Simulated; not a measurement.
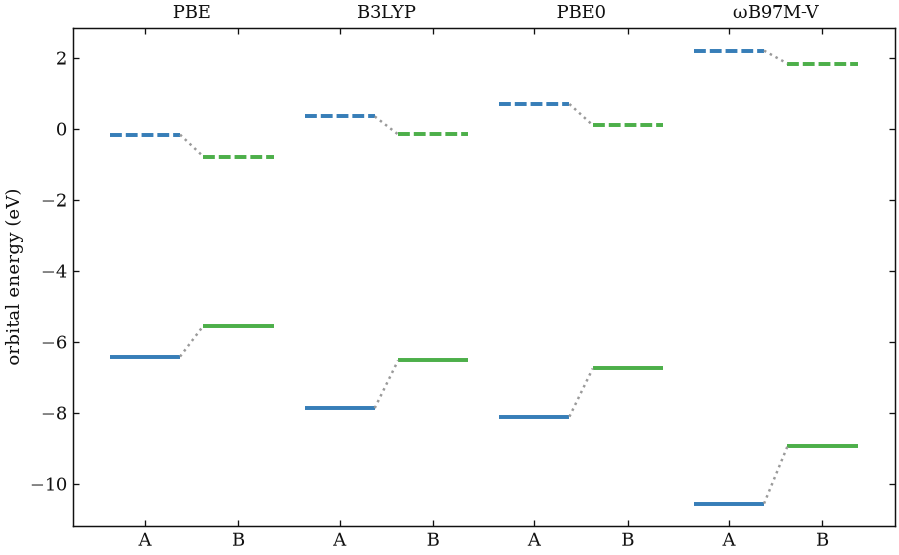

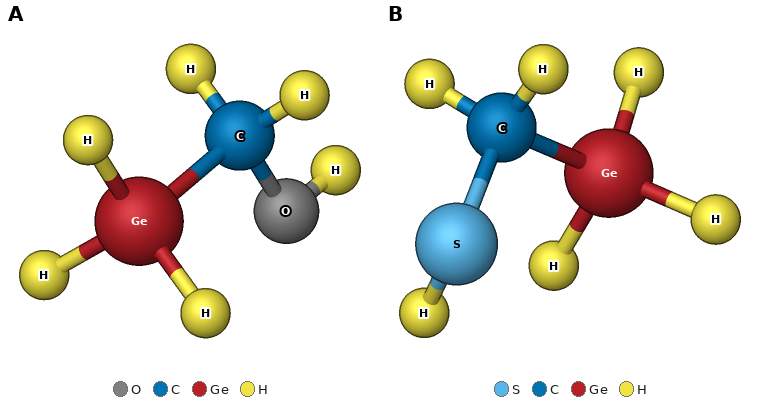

One change: A, CH₆GeO (SMILES O[CH2][GeH3]), becomes B, CH₆GeS (SMILES S[CH2][GeH3]). OH on C is replaced by SH. HOMO (solid) and LUMO (dashed) computed in def2-TZVPP at PBE0-D4/def2-TZVP geometries, both minima by their frequencies, gas phase. Empty levels above zero depend strongly on the basis.

Q: What does the change do to HOMO and LUMO?

A: PBE: the HOMO rises by 0.87 eV, the LUMO falls by 0.62 eV, and the separation goes from 6.25 to 4.76 eV. B3LYP: the HOMO rises by 1.34 eV, the LUMO falls by 0.51 eV, and the separation goes from 8.22 to 6.37 eV. PBE0: the HOMO rises by 1.36 eV, the LUMO falls by 0.60 eV, and the separation goes from 8.81 to 6.85 eV. ωB97M-V: the HOMO rises by 1.61 eV, the LUMO falls by 0.36 eV, and the separation goes from 12.76 to 10.79 eV.

Q: Do the functionals agree on the effect?

A: They agree on the direction for both levels; the HOMO shift lies between 0.87 and 1.61 eV and the LUMO shift between −0.62 and −0.36 eV, while the separations themselves differ by up to 6.5 eV between functionals.
